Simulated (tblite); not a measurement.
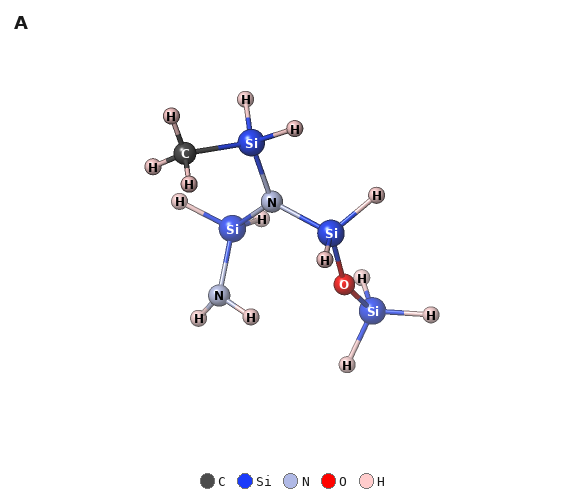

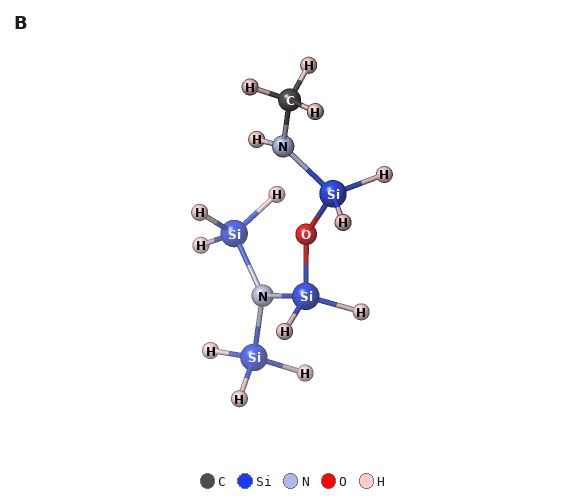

Distant atoms are faded towards the background colour. Computed geometry: GFN2-xTB optimisation. A GFN2-xTB frequency run at this geometry shows a minimum.

### Are A and B the same structure? If not, how do they differ?

No. They are constitutional isomers of CH14N2OSi4: A is C[SiH2]N([SiH2]N)[SiH2]O[SiH3], B is CN[SiH2]O[SiH2]N([SiH3])[SiH3]

Run times: two timed runs behind this (GFN2-xTB harmonic vibrations; inputs of 22 atoms) took 1.3 s of wall time each, on one thread of Intel Xeon 6975P-C. The hosts were shared, so the times are rough.
